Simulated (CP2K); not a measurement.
# UBLYP-D3(BJ)/DZVP-MOLOPT-SR-GTH (core potential) run of CHClGeNO (SMILES O=C=[N][GeH][Cl])

Aim: the vertical ionisation energy of CHClGeNO at UBLYP-D3(BJ)/DZVP-MOLOPT-SR-GTH (core potential), from 2 runs. 

The results are computed with CP2K 2026.2.

2 further runs of the same task are left out: 2 set aside as unsound or not needed.

## Step 1: Starting point

CHClGeNO: 6 atoms, total charge 0, spin state doublet. As SMILES, `O=C=[N][GeH][Cl]`. The coordinates come from a PBE0-D4/def2-TZVP relaxation. This is one conformer, not always the lowest.

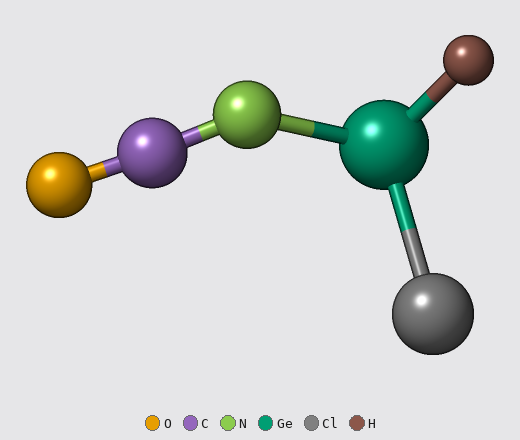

Viewed from a chosen angle; oxygen amber, carbon purple, nitrogen green, germanium teal, chlorine grey, hydrogen brown.

## Step 2: A single-point energy at UBLYP-D3(BJ)/DZVP-MOLOPT-SR-GTH (core potential)

qs.inp

```
&GLOBAL
  PROJECT qs
  RUN_TYPE ENERGY
  PRINT_LEVEL MEDIUM
&END GLOBAL
&FORCE_EVAL
  METHOD Quickstep
  &DFT
    BASIS_SET_FILE_NAME BASIS_MOLOPT
    POTENTIAL_FILE_NAME GTH_POTENTIALS
    MULTIPLICITY 2
    UKS T
    &QS
      METHOD GPW
      EPS_DEFAULT 1.0E-10
    &END QS
    &MGRID
      CUTOFF 400
      REL_CUTOFF 50
      NGRIDS 4
    &END MGRID
    &POISSON
      PERIODIC NONE
      POISSON_SOLVER MULTIPOLE
    &END POISSON
    &SCF
      SCF_GUESS ATOMIC
      EPS_SCF 1.0E-06
      MAX_SCF 50
      &OT
        MINIMIZER DIIS
        PRECONDITIONER FULL_SINGLE_INVERSE
      &END OT
      &OUTER_SCF
        EPS_SCF 1.0E-06
        MAX_SCF 5
      &END OUTER_SCF
    &END SCF
    &XC
      &XC_FUNCTIONAL BLYP
      &END XC_FUNCTIONAL
      &VDW_POTENTIAL
        POTENTIAL_TYPE PAIR_POTENTIAL
        &PAIR_POTENTIAL
          TYPE DFTD3(BJ)
          PARAMETER_FILE_NAME dftd3.dat
          REFERENCE_FUNCTIONAL BLYP
          R_CUTOFF 15
        &END PAIR_POTENTIAL
      &END VDW_POTENTIAL
    &END XC
    &PRINT
      &MOMENTS
        PERIODIC F
        REFERENCE COM
        MAX_MOMENT 1
      &END MOMENTS
      &MO_CUBES
        NLUMO 3
        NHOMO -1
        WRITE_CUBE F
      &END MO_CUBES
      &HIRSHFELD OFF
      &END HIRSHFELD
    &END PRINT
  &END DFT
  &SUBSYS
    &CELL
      ABC 9.9 9.7 11.2
      PERIODIC NONE
    &END CELL
    &COORD
      O      0.024100    -1.617100    -2.245100
      C     -0.242900    -1.020000    -1.284700
      N     -0.575200    -0.454300    -0.273000
      Ge    -0.153300     1.067300     0.651100
      Cl     1.946900     0.976200     1.132800
      H     -0.957700     0.983900     1.972700
    &END COORD
    &TOPOLOGY
      &CENTER_COORDINATES
      &END CENTER_COORDINATES
    &END TOPOLOGY
    &KIND O
      BASIS_SET DZVP-MOLOPT-SR-GTH-q6
      POTENTIAL GTH-BLYP-q6
    &END KIND
    &KIND C
      BASIS_SET DZVP-MOLOPT-SR-GTH-q4
      POTENTIAL GTH-BLYP-q4
    &END KIND
    &KIND N
      BASIS_SET DZVP-MOLOPT-SR-GTH-q5
      POTENTIAL GTH-BLYP-q5
    &END KIND
    &KIND Ge
      BASIS_SET DZVP-MOLOPT-SR-GTH-q4
      POTENTIAL GTH-BLYP-q4
    &END KIND
    &KIND Cl
      BASIS_SET DZVP-MOLOPT-SR-GTH-q7
      POTENTIAL GTH-BLYP-q7
    &END KIND
    &KIND H
      BASIS_SET DZVP-MOLOPT-SR-GTH-q1
      POTENTIAL GTH-BLYP-q1
    &END KIND
  &END SUBSYS
&END FORCE_EVAL
```

Started as:

```
$ OMP_NUM_THREADS=1 cp2k.psmp -i qs.inp > qs.out 2>&1
```

What it wrote:

```text
CP2K| version string:                                       CP2K version 2026.2
[...]
 GLOBAL| Method name                                                        CP2K
[...]
 GLOBAL| Run type                                                         ENERGY
[...]
 DFT| Spin unrestricted (spin-polarized) Kohn-Sham calculation               UKS
 DFT| Multiplicity                                                             2
[...]
 DFT| Charge                                                                   0
[...]
 FUNCTIONAL| BECKE88:
 FUNCTIONAL| LYP:
[...]
 QS| Method:                                                                 GPW
[...]
 QS| Density cutoff [a.u.]:                                                200.0
[...]
 QS| Relative density cutoff [a.u.]:                                        25.0
[...]
                             - Atoms:                                          6
[...]
                             - Spherical basis functions:                     70
[...]
 Number of electrons:                                                         14
[...]
     1 OT DIIS     0.80E-01    4.5     0.07565698       -48.9377771203 -4.89E+01
[...]
     3 OT DIIS     0.80E-01    4.3     0.00000082       -51.0364228350 -2.22E-09
  *** SCF run converged in     3 steps ***
[...]
  Overlap energy of the core charge distribution:               0.00000414272179
  Self energy of the core charge distribution:               -123.48466769779090
  Core Hamiltonian energy:                                     33.68491370657294
  Hartree energy:                                              50.81918249657497
  Exchange-correlation energy:                                -12.04352256992734
  Dispersion energy:                                           -0.01233291315658
  Total energy:                                               -51.03642283500511
[...]
                     Mulliken Population Analysis
 #  Atom  Element  Kind  Atomic population (alpha,beta) Net charge  Spin moment
       1     O        1         3.090553     3.046116    -0.136670     0.044437
       2     C        2         1.778770     1.750521     0.470710     0.028249
       3     N        3         2.829478     2.784949    -0.614427     0.044528
       4     Ge       4         2.069247     1.437548     0.493206     0.631699
       5     Cl       5         3.696412     3.579118    -0.275531     0.117294
       6     H        6         0.535541     0.401748     0.062711     0.133793
 # Total charge and spin       14.000000    13.000000     0.000000     1.000000
[...]
  Dipole moment [Debye]
    X= -0.1463102E+01 Y=  0.1716074E+01 Z=  0.1107551E+01  Total=      2.5124186
[...]
 HOMO - LUMO gap [eV] :    2.895611
 ENERGY| Total FORCE_EVAL ( QS ) energy [hartree]            -51.036422835005112
[...]
```

Run time: 4.4 min. Hardware: 1 thread of Intel Xeon Platinum 8175M at 2.50GHz (Skylake/Cascade Lake), shared host; peak memory 1.1 GiB.

## Step 3: The singlet cation, same level

run.inp

```
&GLOBAL
 PROJECT_NAME run
 RUN_TYPE ENERGY
 PRINT_LEVEL MEDIUM
&END GLOBAL

&FORCE_EVAL
 METHOD QUICKSTEP
 &DFT
  BASIS_SET_FILE_NAME BASIS_MOLOPT
  POTENTIAL_FILE_NAME GTH_POTENTIALS
  CHARGE 1
  MULTIPLICITY 1
  &QS
   METHOD GPW
   EPS_DEFAULT 1.0E-10
  &END QS
  &MGRID
   CUTOFF 400
   REL_CUTOFF 50
   NGRIDS 4
  &END MGRID
  &POISSON
   PERIODIC NONE
   POISSON_SOLVER MULTIPOLE
  &END POISSON
  &SCF
   SCF_GUESS ATOMIC
   EPS_SCF 1.0E-06
   MAX_SCF 80
   ADDED_MOS 10
   &DIAGONALIZATION
    ALGORITHM STANDARD
   &END DIAGONALIZATION
   &MIXING
    METHOD BROYDEN_MIXING
    ALPHA 0.3
    NBUFFER 8
   &END MIXING
  &END SCF
  &XC
   &XC_FUNCTIONAL BLYP
   &END XC_FUNCTIONAL
   &VDW_POTENTIAL
    POTENTIAL_TYPE PAIR_POTENTIAL
    &PAIR_POTENTIAL
     TYPE DFTD3(BJ)
     PARAMETER_FILE_NAME dftd3.dat
     REFERENCE_FUNCTIONAL BLYP
     R_CUTOFF 15
    &END PAIR_POTENTIAL
   &END VDW_POTENTIAL
  &END XC
  &PRINT
   &MOMENTS
    PERIODIC F
    REFERENCE COM
    MAX_MOMENT 1
   &END MOMENTS
   &MO ON
    ENERGIES T
    OCCUPATION_NUMBERS T
    NDIGITS 6
    &EACH
     QS_SCF 0
    &END EACH
    ADD_LAST NUMERIC
   &END MO
   &HIRSHFELD OFF
   &END HIRSHFELD
  &END PRINT
 &END DFT
 &SUBSYS
  &CELL
   ABC [angstrom] 9.9 9.7 11.2
   PERIODIC NONE
  &END CELL
  &COORD
   O      0.024100    -1.617100    -2.245100
   C     -0.242900    -1.020000    -1.284700
   N     -0.575200    -0.454300    -0.273000
   Ge    -0.153300     1.067300     0.651100
   Cl     1.946900     0.976200     1.132800
   H     -0.957700     0.983900     1.972700
  &END COORD
  &TOPOLOGY
   &CENTER_COORDINATES
   &END CENTER_COORDINATES
  &END TOPOLOGY
  &KIND O
   BASIS_SET DZVP-MOLOPT-SR-GTH-q6
   POTENTIAL GTH-BLYP-q6
  &END KIND
  &KIND C
   BASIS_SET DZVP-MOLOPT-SR-GTH-q4
   POTENTIAL GTH-BLYP-q4
  &END KIND
  &KIND N
   BASIS_SET DZVP-MOLOPT-SR-GTH-q5
   POTENTIAL GTH-BLYP-q5
  &END KIND
  &KIND Ge
   BASIS_SET DZVP-MOLOPT-SR-GTH-q4
   POTENTIAL GTH-BLYP-q4
  &END KIND
  &KIND Cl
   BASIS_SET DZVP-MOLOPT-SR-GTH-q7
   POTENTIAL GTH-BLYP-q7
  &END KIND
  &KIND H
   BASIS_SET DZVP-MOLOPT-SR-GTH-q1
   POTENTIAL GTH-BLYP-q1
  &END KIND
 &END SUBSYS
&END FORCE_EVAL
```

Started as:

```
$ OMP_NUM_THREADS=1 cp2k.psmp -i run.inp > run.out 2>&1
```

What it wrote:

```text
CP2K| version string:                                       CP2K version 2026.2
[...]
 GLOBAL| Method name                                                        CP2K
[...]
 GLOBAL| Run type                                                         ENERGY
[...]
 DFT| Spin restricted Kohn-Sham (RKS) calculation                            RKS
 DFT| Multiplicity                                                             1
[...]
 DFT| Charge                                                                   1
[...]
 FUNCTIONAL| BECKE88:
 FUNCTIONAL| LYP:
[...]
 QS| Method:                                                                 GPW
[...]
 QS| Density cutoff [a.u.]:                                                200.0
[...]
 QS| Relative density cutoff [a.u.]:                                        25.0
[...]
                             - Atoms:                                          6
[...]
                             - Spherical basis functions:                     70
[...]
 Number of electrons:                                                         26
[...]
     1 NoMix/Diag. 0.30E+00    1.8     0.99235470       -50.0456056776 -5.00E+01
[...]
    43 Broy./Diag. 0.30E+00    2.2     0.00000013       -50.7202191453  2.04E-06
  *** SCF run converged in    43 steps ***
[...]
  Overlap energy of the core charge distribution:               0.00000414272179
  Self energy of the core charge distribution:               -123.48466769779090
  Core Hamiltonian energy:                                     33.16644951935498
  Hartree energy:                                              51.29270663128354
  Exchange-correlation energy:                                -11.68237882769584
  Dispersion energy:                                           -0.01233291315658
  Total energy:                                               -50.72021914528302
[...]
                     Mulliken Population Analysis
 #  Atom  Element  Kind  Atomic population                           Net charge
       1     O        1          5.994375                              0.005625
       2     C        2          3.461462                              0.538538
       3     N        3          5.516485                             -0.516485
       4     Ge       4          3.150176                              0.849824
       5     Cl       5          7.014235                             -0.014235
       6     H        6          0.863267                              0.136733
 # Total charge                             26.000000                  1.000000
[...]
  Dipole moment [Debye]
    X= -0.1856357E+01 Y=  0.1956247E+01 Z=  0.1034747E+01  Total=      2.8885403
 ENERGY| Total FORCE_EVAL ( QS ) energy [hartree]            -50.720219145283025
[...]
```

Run time: 2 min. Hardware: 1 thread of Intel Xeon Platinum 8175M at 2.50GHz (Skylake/Cascade Lake), shared host; peak memory 1.5 GiB.

## Step 4: What came out

Level: UBLYP-D3(BJ)/DZVP-MOLOPT-SR-GTH (core potential).

```
                                            quantity          value
                      doublet CHClGeNO: total energy   -51.03642 Eh
                     doublet CHClGeNO: dipole moment         2.51 D
doublet CHClGeNO: HOMO energy (highest over α and β)       -5.59 eV
 doublet CHClGeNO: LUMO energy (lowest over α and β)       -4.33 eV
                 doublet CHClGeNO: dispersion energy  -32.38 kJ/mol
                              doublet CHClGeNO: ⟨S²⟩          0.752
                        singlet cation: total energy   -50.72022 Eh
                         singlet cation: HOMO energy      -13.11 eV
                         singlet cation: LUMO energy      -11.51 eV
                       singlet cation: HOMO–LUMO gap        1.60 eV
                   singlet cation: dispersion energy  -32.38 kJ/mol
  vertical ionisation energy (to the singlet cation)       8.604 eV
```

Removing an electron at fixed nuclei costs 8.60 eV (830 kJ/mol). Only the singlet of the ionised species was computed; a triplet could lie lower.
